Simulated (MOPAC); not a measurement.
**Geometry relaxation, with input and output: GeHOF (charge +1)**

- system: GeHOF, charge +1, multiplicity 2
- method: MNDO, unrestricted (MOPAC 23.2.5)

The geometry was optimised with MNDO.

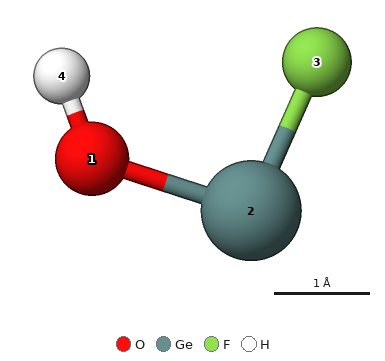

**Figure 1.** The structure as given in the input (ball-and-stick view, seen on its broad side; atoms are numbered from 1 in the order of the input). Sticks mark near contacts. Bond lengths as drawn: F–Ge 1.72 Å, Ge–O 1.76 Å and H–O 0.93 Å.

**Key numbers**

- outcome: converged
- total energy: −32.672177 hartree
- dispersion energy: 0.000000 hartree
- heat of formation: 73.67 kcal/mol
- basis functions: 13
- largest force: 0.001 eV/Å
- ⟨S²⟩: 0.755
- hardware: 1 thread of Arm Neoverse N1, 16 GiB of memory available, shared host
- peak memory: 0.087 GiB

MOPAC's energies along a path are heats of formation.

**Input file (run.mop)**
```
GNORM=0.05 CYCLES=300 DISP CHARGE=1 MNDO AUX(PRECISION=6) THREADS=1


O     -0.772162 1     0.529222 1    -0.372164 1
Ge    -0.371396 1    -0.705666 1     0.819218 1
F      1.310248 1    -0.769523 1     0.450116 1
H     -0.198867 1     0.954016 1    -0.970218 1
```

Launched with:
```bash
mopac run.mop
```

**The program's output**
```
MOPAC v23.2.5
MNDO CALCULATION RESULTS

 *  MNDO       - The MNDO Hamiltonian to be used
 *
 *
 *
 *                 CHARGE ON SYSTEM = +1
 *
 *
 *
 *  THREADS=1  - MULTI-THREADING NOT USED
 *  CYCLES=    - DO A MAXIMUM OF 300 STEPS
 *  GNORM      - EXIT WHEN GRADIENT NORM DROPS BELOW 0.050
 *  AUX        - OUTPUT AUXILIARY INFORMATION
 *  DISP       - PRINT DISPERSION AND HYDROGEN BOND ENERGIES
GNORM=0.05 CYCLES=300 DISP CHARGE=1 MNDO AUX(PRECISION=6) THREADS=1

   ATOM   CHEMICAL          X               Y               Z
  NUMBER   SYMBOL      (ANGSTROMS)     (ANGSTROMS)     (ANGSTROMS)

     1       O         -0.77216200  *   0.52922200  *  -0.37216400  *
     2      Ge         -0.37139600  *  -0.70566600  *   0.81921800  *
     3       F          1.31024800  *  -0.76952300  *   0.45011600  *
     4       H         -0.19886700  *   0.95401600  *  -0.97021800  *

          CARTESIAN COORDINATES

    NO.       ATOM           X           Y           Z

     1         O         -0.7722      0.5292     -0.3722
     2        Ge         -0.3714     -0.7057      0.8192
     3         F          1.3102     -0.7695      0.4501
     4         H         -0.1989      0.9540     -0.9702

           Empirical Formula: H O Ge F  =     4 atoms

      MOLECULAR POINT GROUP   :   Cs

          UHF CALCULATION, NO. OF ALPHA ELECTRONS =    9
                           NO. OF BETA  ELECTRONS =    8

          Geometry optimization using EF

          DIAGONAL MATRIX USED AS START HESSIAN
```

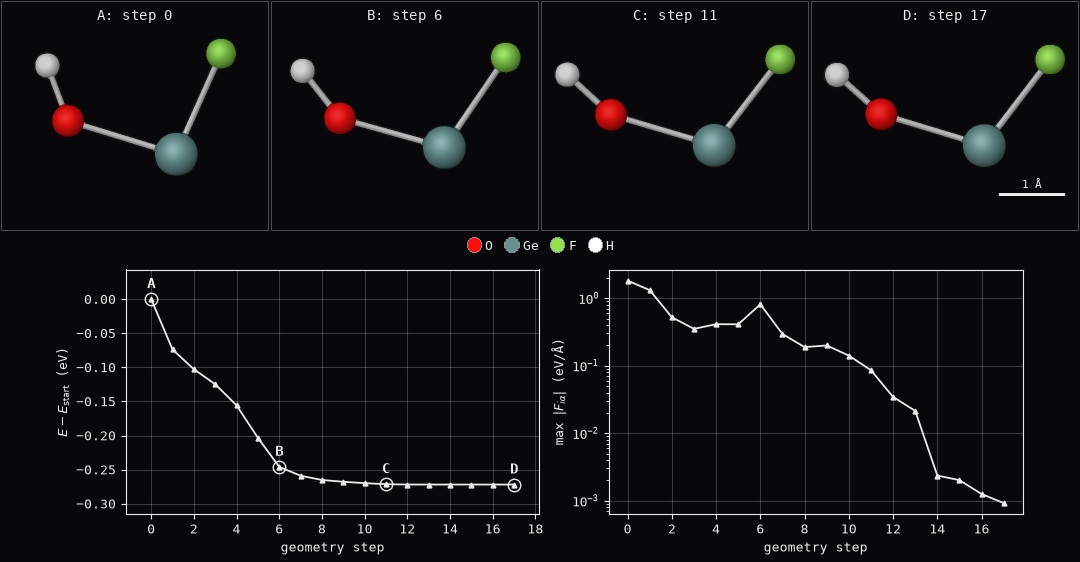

**Figure 2.** Frames of the relaxation (ball-and-stick view, seen at a tilt) above the curves, on which the letters mark them (steps are counted from 0).

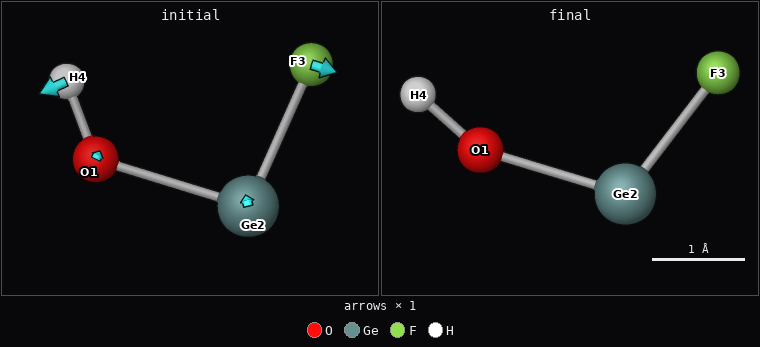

**Figure 3.** Before (left) and after (right) the relaxation, at one scale (ball-and-stick view, seen at a tilt). The teal arrows give the displacements, at true length. The atom that moves furthest after the best rigid fit is H4 (0.35 Å). By element the largest moves are H 0.35 Å, F 0.31 Å, Ge 0.14 Å, O 0.12 Å. Among the contacts that change: O1–Ge2 1.762 → 1.673 Å, Ge2–F3 1.723 → 1.688 Å. Among the angles that change: Ge2–O1–H4 127.9° → 155.2°, O1–Ge2–F3 95.9° → 109.6°. Over 17 geometry steps the energy falls by 0.272 eV. The largest force component goes from 1.8 to 0.00092 eV/Å. (Atoms are counted from 1 in the order of the input.)

```
 CYCLE:     1 TIME:   0.008 TIME LEFT:  2.00D  GRAD.:    81.664 HEAT:  79.93947
 CYCLE:     2 TIME:   0.008 TIME LEFT:  2.00D  GRAD.:    54.073 HEAT:  78.23711
 CYCLE:     3 TIME:   0.000 TIME LEFT:  2.00D  GRAD.:    22.191 HEAT:  77.56965
 CYCLE:     4 TIME:   0.008 TIME LEFT:  2.00D  GRAD.:    18.137 HEAT:  77.06166
 CYCLE:     5 TIME:   0.000 TIME LEFT:  2.00D  GRAD.:    16.000 HEAT:  76.34861
 CYCLE:     6 TIME:   0.000 TIME LEFT:  2.00D  GRAD.:    16.099 HEAT:  75.24902
 CYCLE:     7 TIME:   0.008 TIME LEFT:  2.00D  GRAD.:    37.249 HEAT:  74.26651
 CYCLE:     8 TIME:   0.000 TIME LEFT:  2.00D  GRAD.:    12.664 HEAT:  73.96849
 CYCLE:     9 TIME:   0.000 TIME LEFT:  2.00D  GRAD.:     7.606 HEAT:  73.82437
 CYCLE:    10 TIME:   0.008 TIME LEFT:  2.00D  GRAD.:     7.895 HEAT:  73.76279
 CYCLE:    11 TIME:   0.000 TIME LEFT:  2.00D  GRAD.:     5.460 HEAT:  73.71721
 CYCLE:    12 TIME:   0.008 TIME LEFT:  2.00D  GRAD.:     3.956 HEAT:  73.68166
 CYCLE:    13 TIME:   0.000 TIME LEFT:  2.00D  GRAD.:     1.608 HEAT:  73.66981
 CYCLE:    14 TIME:   0.000 TIME LEFT:  2.00D  GRAD.:     0.926 HEAT:  73.66946
 CYCLE:    15 TIME:   0.000 TIME LEFT:  2.00D  GRAD.:     0.087 HEAT:  73.66923
 CYCLE:    16 TIME:   0.008 TIME LEFT:  2.00D  GRAD.:     0.070 HEAT:  73.66923
 CYCLE:    17 TIME:   0.000 TIME LEFT:  2.00D  GRAD.:     0.051 HEAT:  73.66924
 CYCLE:    18 TIME:   0.000 TIME LEFT:  2.00D  GRAD.:     0.042 HEAT:  73.66924

     GRADIENT =  0.04214 IS LESS THAN CUTOFF =  0.05000

 -------------------------------------------------------------------------------
 GNORM=0.05 CYCLES=300 DISP CHARGE=1 MNDO AUX(PRECISION=6) THREADS=1

     GEOMETRY OPTIMISED USING EIGENVECTOR FOLLOWING (EF).
     SCF FIELD WAS ACHIEVED

                              MNDO CALCULATION

          FINAL HEAT OF FORMATION =         73.66924 KCAL/MOL =     308.23211 KJ/MOL

          TOTAL ENERGY            =     -20502.10044 KCAL/MOL = ELECTRONIC ENERGY + CORE-CORE REPULSION
          ENERGY OF ATOMS         =      20575.76969 KCAL/MOL
                              SUM =         73.66924 KCAL/MOL
          DISPERSION ENERGY       =          0.00000 KCAL/MOL
                              SUM =         73.66924 KCAL/MOL = FINAL HEAT OF FORMATION

          TOTAL ENERGY            =       -889.05522 EV
          ELECTRONIC ENERGY       =      -1598.59006 EV
          CORE-CORE REPULSION     =        709.53484 EV
          COSMO AREA              =         91.18 SQUARE ANGSTROMS
          COSMO VOLUME            =         76.82 CUBIC ANGSTROMS

          GRADIENT NORM           =          0.04214          =       0.02107 PER ATOM
          IONIZATION POTENTIAL    =         17.201503 EV
          ALPHA SOMO LUMO (EV)    =        -17.202 -6.422
          BETA  SOMO LUMO (EV)    =        -18.483 -7.637
          NO. OF ALPHA ELECTRONS  =          9
          NO. OF BETA  ELECTRONS  =          8
          MOLECULAR WEIGHT        =        108.5957         POINT GROUP:  Cs

          MOLECULAR DIMENSIONS (Angstroms)

            Atom       Atom       Distance
            H     4    F     3     3.30664
           Ge     2    H     4     1.27713
            H     4    O     1     0.00119

          SCF CALCULATIONS        =         22

          WALL-CLOCK TIME         =      0.070 SECONDS
          COMPUTATION TIME        =      0.040 SECONDS

   ATOM   CHEMICAL          X               Y               Z
  NUMBER   SYMBOL      (ANGSTROMS)     (ANGSTROMS)     (ANGSTROMS)

     1       O         -0.80486619  *   0.51663804  *  -0.35117422  *
     2      Ge         -0.31627552  *  -0.64890239  *   0.74543076  *
     3       F          1.34435212  *  -0.91052390  *   0.58970725  *
     4       H         -0.68441388  *   1.13459717  *  -1.03369823  *

                             CARTESIAN COORDINATES

   1    O       -0.804866189     0.516638037    -0.351174220
   2   Ge       -0.316275524    -0.648902387     0.745430756
   3    F        1.344352122    -0.910523902     0.589707249
   4    H       -0.684413885     1.134597168    -1.033698229

           Empirical Formula: H O Ge F  =     4 atoms

      MOLECULAR POINT GROUP   :   Cs

          ALPHA EIGENVALUES
 -48.20156 -45.01610 -25.12653 -21.36010 -20.63409 -20.62480 -18.77054 -18.46678
 -17.20150  -6.42233  -3.32812  -2.69064   1.88485

           BETA EIGENVALUES
 -48.04522 -44.97682 -25.04425 -21.32496 -20.56207 -20.36720 -18.53362 -18.48337
  -7.63680  -5.46743  -2.75815  -1.92840   1.97883

              NET ATOMIC CHARGES AND DIPOLE CONTRIBUTIONS

  ATOM NO.   TYPE          CHARGE      No. of ELECS.   s-Pop       p-Pop
    1          O          -0.735915        6.7359     1.72947     5.00644
    2         Ge           1.929208        2.0708     0.95462     1.11617
    3          F          -0.512227        7.5122     1.87083     5.64139
    4          H           0.318933        0.6811     0.68107
 DIPOLE           X         Y         Z       TOTAL
 POINT-CHG.    -3.956    -1.429     2.520     4.903
 HYBRID         0.801     0.960    -1.217     1.745
 SUM           -3.155    -0.468     1.303     3.445

          ATOMIC ORBITAL ELECTRON POPULATIONS

     Atom    s        px        py        pz
    1  O   1.72947   1.88923   1.57343   1.54378
    2 Ge   0.95462   0.42219   0.33077   0.36322
    3  F   1.87083   1.76109   1.93776   1.94255
    4  H   0.68107

                    (SZ)    =    0.500000
                    (S**2)  =    0.754699

          ATOMIC ORBITAL SPIN POPULATIONS

    Atom   Total    s     px     py     pz
         Atomic
    1  O -0.0041  0.017  0.001 -0.014 -0.008
    2 Ge  0.9952  0.719  0.092  0.070  0.114
    3  F  0.0079  0.015 -0.010 -0.001  0.003
    4  H  0.0010  0.001

 *                    *
 * JOB ENDED NORMALLY *
 *                    *

 TOTAL JOB TIME:             0.08 SECONDS

 == MOPAC DONE ==
```

**Trajectory as extended XYZ (Å, eV, eV/Å), 18 frames, from step=0 to step=17**
```
4
Properties=species:S:1:pos:R:3:forces:R:3 step=0 energy=3.46650
O    -0.7722    0.5292   -0.3722    0.1298  -1.4052   1.4389
Ge   -0.3714   -0.7057    0.8192    1.0585   1.4762  -1.8206
F     1.3102   -0.7695    0.4501   -1.0397  -0.3788   0.6655
H    -0.1989    0.9540   -0.9702   -0.1485   0.3078  -0.2838
4
Properties=species:S:1:pos:R:3:forces:R:3 step=1 energy=3.39268
O    -0.7751    0.5041   -0.3441    1.0226   0.6005  -0.9170
Ge   -0.3628   -0.6902    0.8006    0.3624   0.2326  -0.3313
F     1.2969   -0.7773    0.4620   -0.0722  -0.3703   0.4040
H    -0.2019    0.9567   -0.9749   -1.3128  -0.4627   0.8443
4
Properties=species:S:1:pos:R:3:forces:R:3 step=2 energy=3.36374
O    -0.7733    0.5019   -0.3456    0.0261  -0.0513   0.0577
Ge   -0.3566   -0.6865    0.7959   -0.2041   0.0671  -0.0235
F     1.2880   -0.7809    0.4671    0.5216  -0.3967   0.2825
H    -0.2235    0.9492   -0.9520   -0.3435   0.3808  -0.3167
4
Properties=species:S:1:pos:R:3:forces:R:3 step=3 energy=3.34171
O    -0.7761    0.5044   -0.3456    0.0279  -0.1052   0.1034
Ge   -0.3572   -0.6853    0.7943    0.0995   0.1131  -0.1433
F     1.2969   -0.7880    0.4728    0.1842  -0.3513   0.3197
H    -0.2461    0.9599   -0.9629   -0.3116   0.3434  -0.2798
4
Properties=species:S:1:pos:R:3:forces:R:3 step=4 energy=3.31079
O    -0.7828    0.5061   -0.3441    0.1660   0.0460  -0.1039
Ge   -0.3540   -0.6816    0.7892    0.2103   0.0791  -0.1299
F     1.3053   -0.8013    0.4850    0.0357  -0.2918   0.2934
H    -0.2829    0.9799   -0.9786   -0.4120   0.1667  -0.0596
4
Properties=species:S:1:pos:R:3:forces:R:3 step=5 energy=3.26311
O    -0.7960    0.5110   -0.3440    0.2642   0.1123  -0.2155
Ge   -0.3453   -0.6747    0.7792    0.2182   0.1007  -0.1475
F     1.3184   -0.8280    0.5102   -0.0722  -0.1925   0.2147
H    -0.3605    1.0177   -1.0034   -0.4102  -0.0205   0.1484
4
Properties=species:S:1:pos:R:3:forces:R:3 step=6 energy=3.22050
O    -0.8209    0.5173   -0.3433    0.4632   0.6150  -0.8126
Ge   -0.3277   -0.6582    0.7570    0.3262  -0.0389  -0.0276
F     1.3436   -0.8824    0.5612   -0.3300   0.0039   0.0751
H    -0.5205    1.0893   -1.0398   -0.4594  -0.5800   0.7651
4
Properties=species:S:1:pos:R:3:forces:R:3 step=7 energy=3.20758
O    -0.8265    0.5218   -0.3478    0.2944   0.0029  -0.1023
Ge   -0.3227   -0.6563    0.7540    0.1345   0.1122  -0.1410
F     1.3450   -0.8913    0.5698   -0.2330   0.0168   0.0382
H    -0.5469    1.0933   -1.0340   -0.1960  -0.1319   0.2050
4
Properties=species:S:1:pos:R:3:forces:R:3 step=8 energy=3.20133
O    -0.8296    0.5199   -0.3474    0.1885   0.0236  -0.0786
Ge   -0.3171   -0.6498    0.7464    0.1036  -0.0670   0.0470
F     1.3484   -0.9057    0.5837   -0.1813   0.0491  -0.0065
H    -0.5960    1.1079   -1.0307   -0.1108  -0.0057   0.0381
4
Properties=species:S:1:pos:R:3:forces:R:3 step=9 energy=3.19866
O    -0.8291    0.5213   -0.3493    0.1993   0.0441  -0.1008
Ge   -0.3114   -0.6475    0.7426   -0.1533   0.0256   0.0152
F     1.3472   -0.9152    0.5940    0.0411   0.0335  -0.0473
H    -0.6415    1.1246   -1.0354   -0.0870  -0.1032   0.1330
4
Properties=species:S:1:pos:R:3:forces:R:3 step=10 energy=3.19668
O    -0.8221    0.5184   -0.3491    0.0970   0.0268  -0.0497
Ge   -0.3122   -0.6468    0.7423   -0.1412  -0.0550   0.0936
F     1.3454   -0.9144    0.5934    0.0876   0.0177  -0.0419
H    -0.6549    1.1266   -1.0316   -0.0434   0.0105  -0.0019
4
Properties=species:S:1:pos:R:3:forces:R:3 step=11 energy=3.19514
O    -0.8128    0.5167   -0.3499    0.0330   0.0609  -0.0678
Ge   -0.3139   -0.6471    0.7431   -0.0652  -0.0666   0.0856
F     1.3449   -0.9136    0.5927    0.0534   0.0093  -0.0241
H    -0.6754    1.1324   -1.0319   -0.0212  -0.0035   0.0062
4
Properties=species:S:1:pos:R:3:forces:R:3 step=12 energy=3.19462
O    -0.8054    0.5166   -0.3513   -0.0022  -0.0300   0.0344
Ge   -0.3161   -0.6489    0.7454   -0.0194   0.0033   0.0018
F     1.3440   -0.9104    0.5896    0.0180  -0.0030  -0.0025
H    -0.6825    1.1340   -1.0329    0.0036   0.0297  -0.0338
4
Properties=species:S:1:pos:R:3:forces:R:3 step=13 energy=3.19461
O    -0.8045    0.5165   -0.3513   -0.0003   0.0214  -0.0205
Ge   -0.3161   -0.6487    0.7452    0.0049  -0.0037   0.0029
F     1.3445   -0.9111    0.5902   -0.0035   0.0007  -0.0007
H    -0.6876    1.1359   -1.0337   -0.0011  -0.0184   0.0183
4
Properties=species:S:1:pos:R:3:forces:R:3 step=14 energy=3.19460
O    -0.8049    0.5166   -0.3513    0.0001  -0.0006   0.0023
Ge   -0.3162   -0.6488    0.7454   -0.0004  -0.0003   0.0009
F     1.3444   -0.9107    0.5899   -0.0002  -0.0001  -0.0008
H    -0.6850    1.1349   -1.0335    0.0005   0.0011  -0.0024
4
Properties=species:S:1:pos:R:3:forces:R:3 step=15 energy=3.19460
O    -0.8049    0.5166   -0.3512    0.0001  -0.0008   0.0020
Ge   -0.3162   -0.6489    0.7454    0.0001   0.0003   0.0002
F     1.3444   -0.9106    0.5898   -0.0004  -0.0004  -0.0005
H    -0.6847    1.1348   -1.0335    0.0002   0.0008  -0.0017
4
Properties=species:S:1:pos:R:3:forces:R:3 step=16 energy=3.19460
O    -0.8048    0.5166   -0.3512    0.0001   0.0011  -0.0004
Ge   -0.3163   -0.6489    0.7454    0.0001   0.0008   0.0000
F     1.3444   -0.9105    0.5897   -0.0001  -0.0007  -0.0004
H    -0.6846    1.1347   -1.0337    0.0000  -0.0013   0.0008
4
Properties=species:S:1:pos:R:3:forces:R:3 step=17 energy=3.19460
O    -0.8049    0.5166   -0.3512    0.0003   0.0009  -0.0004
Ge   -0.3163   -0.6489    0.7454    0.0000   0.0006   0.0003
F     1.3444   -0.9105    0.5897   -0.0001  -0.0007  -0.0004
H    -0.6844    1.1346   -1.0337   -0.0002  -0.0009   0.0006
```
